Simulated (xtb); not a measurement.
**Frequency calculation, with input and output: CHF₃O**

- system: CHF₃O
- method: GFN2-xTB (xtb 6.7.1 later snapshot)

The geometry was optimised with GFN2-xTB.

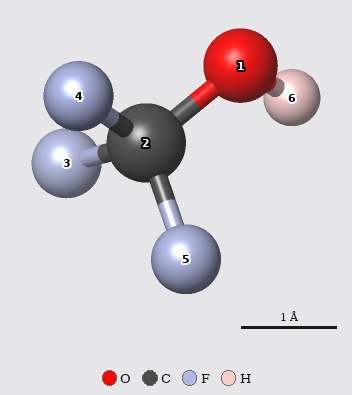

Figure 1. The input geometry (ball-and-stick view, seen at a tilt; atoms are numbered from 1 in the order of the input). Bond lengths as drawn: C–F 1.32 to 1.35 Å, C–O 1.32 Å and H–O 0.97 Å.

**The input (struc.xyz)**
```
6
CHF3O
O     -0.27442600     0.23592700     1.01911900
C      0.12280400    -0.21345400    -0.15575700
F     -0.87819000    -0.29951200    -1.05187400
F      0.65126800    -1.41751200    -0.03466300
F      1.04538200     0.57644100    -0.73656400
H     -0.66683900     1.11821000     0.95984000
```

**File xtb.inp**
```
$chrg 0
$spin 0
$end
```

Launched with:
```bash
xtb --ptb -I xtb.inp --hess --raman --parallel 1 -- struc.xyz | tee xtb.out
```

**Output**
```
* xtb version 6.7.1
   ID    Z sym.   atoms
    1    8 O      1
    2    6 C      2
    3    9 F      3-5
    4    1 H      6

           -------------------------------------------------
          |                Calculation Setup                |
           -------------------------------------------------

          program call               : xtb --ptb -I xtb.inp --hess --raman --parallel 1 -- struc.xyz
          coordinate file            : struc.xyz
          omp threads                :                     1

           -------------------------------------------------
          |                 G F N 2 - x T B                 |
           -------------------------------------------------

      * Hamiltonian:
        H0-scaling (s, p, d)           1.850000    2.230000    2.230000
        zeta-weighting                 0.500000
      * Dispersion:
        s8                             2.700000
        a1                             0.520000
        a2                             5.000000
        s9                             5.000000
      * Repulsion:
        kExp                           1.500000    1.000000
        rExp                           1.000000
      * Coulomb:
        alpha                          2.000000
        third order                    shell-resolved
        anisotropic                    true
        a3                             3.000000
        a5                             4.000000
        cn-shift                       1.200000
        cn-exp                         4.000000
        max-rad                        5.000000

          ...................................................
          :                      SETUP                      :
          :.................................................:
          :  # basis functions                  21          :
          :  # atomic orbitals                  21          :
          :  # shells                           11          :
          :  # electrons                        32          :
          :  max. iterations                   250          :
          :  Hamiltonian                  GFN2-xTB          :
          :  restarted?                      false          :
          :  GBSA solvation                  false          :
          :  PC potential                    false          :
          :  electronic temp.          300.0000000     K    :
          :  accuracy                    1.0000000          :
          :  -> integral cutoff          0.2500000E+02      :
          :  -> integral neglect         0.1000000E-07      :
          :  -> SCF convergence          0.1000000E-05 Eh   :
          :  -> wf. convergence          0.1000000E-03 e    :
          :  Broyden damping             0.4000000          :
          :  net charge                          0          :
          :  unpaired electrons                  0          :
          ...................................................

 iter      E             dE          RMSdq      gap      omega  full diag
   1    -20.9410595 -0.209411E+02  0.560E+00   15.61       0.0  T
   2    -20.9930201 -0.519605E-01  0.296E+00   15.05       1.0  T
   3    -20.9942823 -0.126226E-02  0.147E+00   15.11       1.0  T
   4    -20.9946597 -0.377370E-03  0.109E-01   15.05       1.0  T
   5    -20.9946675 -0.780928E-05  0.294E-02   15.09       1.4  T
   6    -20.9946678 -0.312907E-06  0.154E-02   15.09       2.6  T
   7    -20.9946681 -0.266665E-06  0.295E-03   15.09      13.8  T
   8    -20.9946681 -0.158142E-07  0.479E-04   15.09      85.3  T
   9    -20.9946681 -0.267310E-09  0.169E-04   15.09     241.0  T

   *** convergence criteria satisfied after 9 iterations ***

         #    Occupation            Energy/Eh            Energy/eV
      -------------------------------------------------------------
         1        2.0000           -0.9074722             -24.6936
       ...           ...                  ...                  ...
        10        2.0000           -0.5745639             -15.6347
        11        2.0000           -0.5690589             -15.4849
        12        2.0000           -0.5587752             -15.2050
        13        2.0000           -0.5584424             -15.1960
        14        2.0000           -0.5566860             -15.1482
        15        2.0000           -0.5543932             -15.0858
        16        2.0000           -0.5452508             -14.8370 (HOMO)
        17                          0.0091645               0.2494 (LUMO)
        18                          0.0554398               1.5086
        19                          0.0606666               1.6508
        20                          0.1330053               3.6193
        21                          0.2312262               6.2920
      -------------------------------------------------------------
                  HL-Gap            0.5544153 Eh           15.0864 eV
             Fermi-level           -0.2680432 Eh           -7.2938 eV

 SCC (total)                   0 d,  0 h,  0 min,  0.003 sec
 SCC setup                      ...        0 min,  0.000 sec (  2.066%)
 Dispersion                     ...        0 min,  0.000 sec (  0.913%)
 classical contributions        ...        0 min,  0.000 sec (  0.189%)
 integral evaluation            ...        0 min,  0.000 sec ( 13.217%)
 iterations                     ...        0 min,  0.002 sec ( 58.843%)
 molecular gradient             ...        0 min,  0.001 sec ( 21.091%)
 printout                       ...        0 min,  0.000 sec (  3.235%)

         :::::::::::::::::::::::::::::::::::::::::::::::::::::
         ::                     SUMMARY                     ::
         :::::::::::::::::::::::::::::::::::::::::::::::::::::
         :: total energy             -20.931039524020 Eh    ::
         :: gradient norm              0.000067832707 Eh/a0 ::
         :: HOMO-LUMO gap             15.086407747110 eV    ::
         ::.................................................::
         :: SCC energy               -20.994667974818 Eh    ::
         :: -> isotropic ES            0.067829921252 Eh    ::
         :: -> anisotropic ES          0.002908321655 Eh    ::
         :: -> anisotropic XC         -0.024252712473 Eh    ::
         :: -> dispersion             -0.001952087406 Eh    ::
         :: repulsion energy           0.063628450798 Eh    ::
         :: add. restraining           0.000000000000 Eh    ::
         :: total charge              -0.000000000000 e     ::
         :::::::::::::::::::::::::::::::::::::::::::::::::::::

           -------------------------------------------------
          |                Numerical Hessian                |
           -------------------------------------------------
step length          :   0.00500
SCC accuracy         :   0.30000
Hessian scale factor :   1.00000
frozen atoms in %    :   0.00000    0
RMS gradient         :   0.00007
estimated CPU  time      0.00 min
Hessian matrix computed using GFN2-xTB.

           -------------------------------------------------
          |                      P T B                      |
           -------------------------------------------------

                              @@@ @

Calculating vibrational intensities using PTB ...
estimated CPU  time      0.01 min
... done.

writing file <hessian>, containing the non-mass-weighted Hessian matrix in atomic units (Eₕ/Bohr²).

 projected vibrational frequencies (cm⁻¹)
eigval :       -0.00    -0.00    -0.00     0.00     0.00     0.00
eigval :      248.90   390.00   399.27   532.10   560.17   560.34
eigval :      860.48  1003.54  1018.37  1213.02  1260.84  3482.73
           -------------------------------------------------
          |                Property Printout                |
           -------------------------------------------------

    * Orbital Energies and Occupations

         #    Occupation            Energy/Eh            Energy/eV
      -------------------------------------------------------------
         1        2.0000           -0.9074733             -24.6936
       ...           ...                  ...                  ...
         4        2.0000           -0.8098711             -22.0377
         5        2.0000           -0.7144856             -19.4421
         6        2.0000           -0.6749517             -18.3664
         7        2.0000           -0.6599948             -17.9594
         8        2.0000           -0.6579194             -17.9029
         9        2.0000           -0.6029928             -16.4083
        10        2.0000           -0.5745645             -15.6347
        11        2.0000           -0.5690597             -15.4849
        12        2.0000           -0.5587762             -15.2051
        13        2.0000           -0.5584434             -15.1960
        14        2.0000           -0.5566869             -15.1482
        15        2.0000           -0.5543933             -15.0858
        16        2.0000           -0.5452488             -14.8370 (HOMO)
        17                          0.0091646               0.2494 (LUMO)
        18                          0.0554385               1.5086
        19                          0.0606656               1.6508
        20                          0.1330042               3.6192
        21                          0.2312267               6.2920
      -------------------------------------------------------------
                  HL-Gap            0.5544133 Eh           15.0864 eV
             Fermi-level           -0.2680421 Eh           -7.2938 eV

     #   Z          covCN         q      C6AA      α(0)
     1   8          1.661    -0.386    20.575     6.123
     2   6          3.206     0.623    16.711     6.657
     3   9          0.791    -0.215    11.394     3.987
     4   9          0.791    -0.173    10.959     3.910
     5   9          0.791    -0.215    11.394     3.987
     6   1          0.805     0.366     0.552     1.167

 Mol. C6AA /au·bohr⁶  :        372.655855
 Mol. C8AA /au·bohr⁸  :       7393.563360
 Mol. α(0) /au        :         25.832896

Wiberg/Mayer (AO) data.
largest (>0.10) Wiberg bond orders for each atom

 ---------------------------------------------------------------------------
     #   Z sym  total        # sym  WBO       # sym  WBO       # sym  WBO
 ---------------------------------------------------------------------------
Refinement of some symmetry elements was terminated before convergence was reached.
Some symmetry elements may remain unidentified.
Molecule has the following symmetry elements: (sigma)
It seems to be the Cs point group
     1   8      2.063 --     2      1.076     6      0.844
     2   6      3.884 --     1      1.076     4      0.967     3      0.919
                             5      0.919
     3   9      1.066 --     2      0.919
     4   9      1.107 --     2      0.967
     5   9      1.066 --     2      0.919
     6   1      0.866 --     1      0.844
 ---------------------------------------------------------------------------

Topologies differ in total number of bonds
Writing topology from bond orders to xtbtopo.mol

molecular dipole:
                 x           y           z       tot (Debye)
 q only:       -0.397       0.700       0.476
   full:       -0.477       0.883       0.452       2.799
molecular quadrupole (traceless):
                xx          xy          yy          xz          yz          zz
 q only:       -0.510      -1.559       1.407      -0.897       1.799      -0.896
  q+dip:       -0.422      -1.878       1.854      -1.041       2.279      -1.432
   full:       -0.476      -1.943       1.926      -1.036       2.244      -1.451

           -------------------------------------------------
          |               Frequency Printout                |
           -------------------------------------------------
 projected vibrational frequencies (cm⁻¹)
eigval :       -0.00    -0.00    -0.00     0.00     0.00     0.00
eigval :      248.90   390.00   399.27   532.10   560.17   560.34
eigval :      860.48  1003.54  1018.37  1213.02  1260.84  3482.73
 reduced masses (amu)
    1:     11.52    2:      9.97    3:     16.67    4:     16.39    5:     17.04    6:     11.19
    7:      1.13    8:     10.40    9:      9.21   10:      6.80   11:     14.28   12:     17.08
   13:     13.94   14:      2.21   15:     13.14   16:      3.26   17:      4.54   18:      1.07
 IR intensities (km·mol⁻¹)
    1:      0.59    2:      0.92    3:      0.87    4:      1.09    5:      0.71    6:      0.83
    7:    146.38    8:      4.94    9:     14.56   10:     28.21   11:     29.66   12:     25.46
   13:     29.39   14:    172.50   15:    484.90   16:    556.66   17:    301.01   18:    149.26
 Raman intensities (Ä⁴*amu⁻¹)
    1:      0.01    2:      0.01    3:      0.01    4:      0.02    5:      0.01    6:      0.01
    7:      2.14    8:      0.28    9:      0.05   10:      0.83   11:      0.75   12:      1.02
   13:      4.66   14:      2.15   15:      0.66   16:      0.91   17:      0.76   18:     37.01
 output can be read by thermo (or use thermo option).
 writing <g98.out> molden fake output.
 recommended (thermochemical) frequency scaling factor: 1.0
           -------------------------------------------------
          |             Thermodynamic Functions             |
           -------------------------------------------------

cs  symmetry found (for desy threshold:  0.10E+00) used in thermo

          ...................................................
          :                      SETUP                      :
          :.................................................:
          :  # frequencies                          12      :
          :  # imaginary freq.                       0      :
          :  linear?                             false      :
          :  only rotor calc.                    false      :
          :  symmetry                               cs      :
          :  rotational number                       1      :
          :  scaling factor                  1.0000000      :
          :  rotor cutoff                   50.0000000 cm⁻¹ :
          :  imag. cutoff                  -20.0000000 cm⁻¹ :
          :.................................................:

    mode    ω/cm⁻¹     T·S(HO)/kcal·mol⁻¹    T·S(FR)/kcal·mol⁻¹   T·S(vib)
   ------------------------------------------------------------------------
       1    248.90    -0.51828 ( 99.84%)    -0.58084 (  0.16%)    -0.51838
   ------------------------------------------------------------------------

   temp. (K)  partition function   enthalpy   heat capacity  entropy
                                   cal/mol     cal/K/mol   cal/K/mol   J/K/mol
 298.15  VIB   2.55                 1159.294      9.792      5.747
         ROT  0.638E+05              888.727      2.981     24.967
         INT  0.163E+06             2048.022     12.773     30.715
         TR   0.244E+26             1481.212      4.968     39.269
         TOT                        3529.2340    17.7407    69.9836   292.8112

       T/K    H(0)-H(T)+PV         H(T)/Eh          T*S/Eh         G(T)/Eh
   ------------------------------------------------------------------------
    298.15    0.562419E-02    0.318909E-01    0.332514E-01   -0.136052E-02
   ------------------------------------------------------------------------

         :::::::::::::::::::::::::::::::::::::::::::::::::::::
         ::                  THERMODYNAMIC                  ::
         :::::::::::::::::::::::::::::::::::::::::::::::::::::
         :: total free energy         -20.932400046736 Eh   ::
         ::.................................................::
         :: total energy              -20.931039524076 Eh   ::
         :: zero point energy           0.026266732745 Eh   ::
         :: G(RRHO) w/o ZPVE           -0.027627255406 Eh   ::
         :: G(RRHO) contrib.           -0.001360522660 Eh   ::
         :::::::::::::::::::::::::::::::::::::::::::::::::::::

           -------------------------------------------------
          | TOTAL ENERGY              -20.931039524076 Eh   |
          | TOTAL ENTHALPY            -20.899148598969 Eh   |
          | TOTAL FREE ENERGY         -20.932400046736 Eh   |
          | GRADIENT NORM               0.000066212417 Eh/α |
          | HOMO-LUMO GAP              15.086354641654 eV   |
           -------------------------------------------------

------------------------------------------------------------------------
------------------------------------------------------------------------
 total:
 *  cpu-time:     0 d,  0 h,  0 min,  0.822 sec
 * ratio c/w:     0.963 speedup
 SCF:
 *  cpu-time:     0 d,  0 h,  0 min,  0.003 sec
 * ratio c/w:     0.932 speedup
 analytical hessian:
 *  cpu-time:     0 d,  0 h,  0 min,  0.811 sec
 * ratio c/w:     0.964 speedup
```

**File vibspectrum**
```
$vibrational spectrum
#  mode     symmetry     wave number   IR intensity   Raman activity   Raman scatt. cross-section   selection rules
#                           (cm⁻¹)      (km*mol⁻¹)      (Å⁴*amu⁻¹)             (Å²*sr⁻¹)              IR     RAMAN
     1                      -0.00         0.00000         0.00000             0.00000E+00              -       -
     2                      -0.00         0.00000         0.00000             0.00000E+00              -       -
     3                      -0.00         0.00000         0.00000             0.00000E+00              -       -
     4                       0.00         0.00000         0.00000             0.00000E+00              -       -
     5                       0.00         0.00000         0.00000             0.00000E+00              -       -
     6                       0.00         0.00000         0.00000             0.00000E+00              -       -
     7        a            248.90       146.38309         2.13803             0.97200E-14             YES     YES
     8        a            390.00         4.93819         0.28151             0.65405E-15             YES     YES
     9        a            399.27        14.56148         0.04838             0.10872E-15             YES     YES
    10        a            532.10        28.20821         0.82723             0.12552E-14             YES     YES
    11        a            560.17        29.65755         0.74909             0.10621E-14             YES     YES
    12        a            560.34        25.45807         1.01798             0.14428E-14             YES     YES
    13        a            860.48        29.38814         4.65698             0.38214E-14             YES     YES
    14        a           1003.54       172.50038         2.14682             0.14529E-14             YES     YES
    15        a           1018.37       484.90296         0.65717             0.43663E-15             YES     YES
    16        a           1213.02       556.66405         0.90628             0.48231E-15             YES     YES
    17        a           1260.84       301.01407         0.76299             0.38634E-15             YES     YES
    18        a           3482.73       149.25652        37.00764             0.40176E-14             YES     YES
$end
```

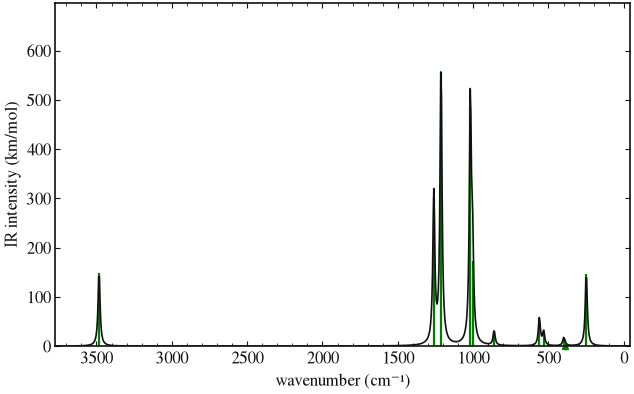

Figure 2. Harmonic infrared spectrum, unscaled: sticks (degenerate modes added up, dark ones marked on the axis) with a Lorentzian envelope of 16 cm⁻¹ full width, scaled to the tallest stick. 12 modes from 249 to 3483 cm⁻¹, none imaginary. The strongest line is at 1213 cm⁻¹ (557 km/mol). All modes, in cm⁻¹ (km/mol): 249 (146), 390 (4.9), 399 (14.6), 532 (28), 560 (30), 560 (25), 860 (29), 1004 (173), 1018 (485), 1213 (557), 1261 (301), 3483 (149).

**Key numbers**

```csv
quantity,value
outcome,converged
electrons treated,32
total energy,−20.931040 hartree
dispersion energy,−0.001952 hartree
basis functions,21
HOMO,−14.84 eV
LUMO,0.25 eV
zero-point energy,0.026267 hartree
dipole moment,2.80 D
"wavenumbers, lowest and highest",249 and 3483 cm⁻¹
hardware,"1 thread of Arm Neoverse V1, 24 GiB of memory available, shared host"
wall time,0.87 s
peak memory,0.072 GiB
```
